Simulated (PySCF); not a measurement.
System: C₆H₈OSSi (SMILES [SiH3]O/C=C\c1cccs1).

Input

```
{"job": {"kind": "nmr", "xc": "PBE0", "basis": "pcSseg-1"}, "charge": 0, "multiplicity": 1}
Si     3.331100     0.523455     0.038004
O      1.853162    -0.145610    -0.397814
C      1.632391    -1.263410    -1.117981
C      0.388068    -1.677394    -1.410859
C     -0.850306    -1.037614    -1.029697
C     -2.123578    -1.476301    -1.341936
C     -3.148287    -0.640387    -0.830785
C     -2.647866     0.428908    -0.133514
S     -0.931484     0.424756    -0.092552
H      4.108443    -0.447110     0.864691
H      4.118221     0.862864    -1.184744
H      3.001870     1.743312     0.816324
H      2.511466    -1.824138    -1.458236
H      0.295349    -2.592864    -1.999280
H     -2.301452    -2.380525    -1.926459
H     -4.214547    -0.821341    -0.972951
H     -3.203090     1.224142     0.362590
```

Run with:

```sh
OMP_NUM_THREADS=1 python probes_run.py task.json out
```

Geometry: PBE0-D3(BJ)/def2-SVP.

The calculation used PBE0/pcSseg-1, SCF density, gas phase, non-relativistic (PySCF 2.14.0).

> What can the converged electron density and electron localisation function tell about the bonding?

C–C (1.34 Å): ρ at the midpoint is about 2.3 e/Å³; the ELF peaks at about 0.95 between the atoms: a short, multiple covalent bond.
C–O (1.35 Å): ρ is about 2.3 e/Å³ halfway, with its minimum of 1.9 e/Å³ about 0.5 Å from C; the ELF peaks at about 0.90 between the atoms: a polar covalent bond.
Si–O (1.68 Å): ρ is about 1 e/Å³ halfway; the ELF peaks at about 0.85 between the atoms: a polar covalent bond.
C–S (1.72 Å): the density is about 1.5 e/Å³ at the midpoint; the ELF peaks at about 0.90 between the atoms (a covalent bond).

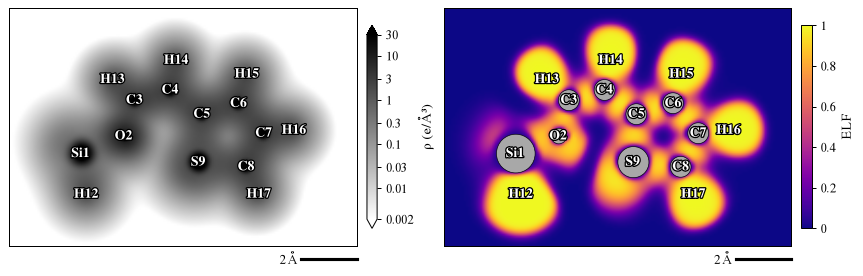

Computed electron density and electron localisation function on the plane of atoms S9, C8 and H17, in this order. Grey discs cover the atomic cores in the ELF map. 

Time and hardware: the PBE0/pcSseg-1 NMR shielding run behind this (17 atoms in its input) took 62 s (wall time) on one thread of Arm Neoverse V1, with a peak memory of 0.99 GiB. The host was shared with other jobs, which can slow a run.
